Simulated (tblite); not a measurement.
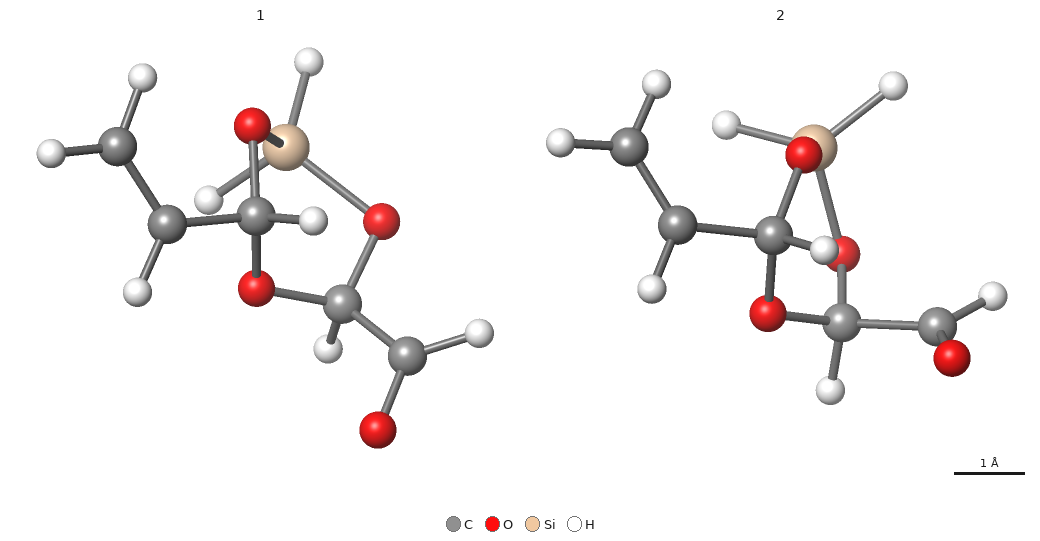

Two geometries of C$_{5}$H$_{8}$O$_{4}$Si, drawn at one scale. One is the start of a relaxation, the other its converged end. The picture is a ball-and-stick view, seen from a free direction.

The calculation used GFN2-xTB geometry optimisation, gas phase in tblite 0.8.0. 

> Which geometry has the lower energy?

Structure 2 is the relaxed one. The atom that moves furthest after the best rigid fit is an O atom (1.34 Å). Largest moves by element: O 1.34 Å, H 1.23 Å, C 0.49 Å, Si 0.20 Å. Near-neighbour distances that change, for instance: O–Si 2.435 → 2.822 Å, O–Si 1.733 → 1.630 Å, O–Si 1.741 → 1.646 Å, C–C 1.471 → 1.526 Å. Among the angles between lasting bonds that change: C–O–Si 103.4° → 122.4°, Si–O–C 103.6° → 116.0°, C–C–H 124.0° → 111.8°. Among other motions, torsion angles change about O–Si by about 70°, C–O by about 60°, C–O by about 30°. Over 112 geometry steps the energy falls by 1.214 eV. Cost: 5 s on 1 thread of Intel(R) Xeon(R) Processor @ 2.50GHz, with other jobs on the host.
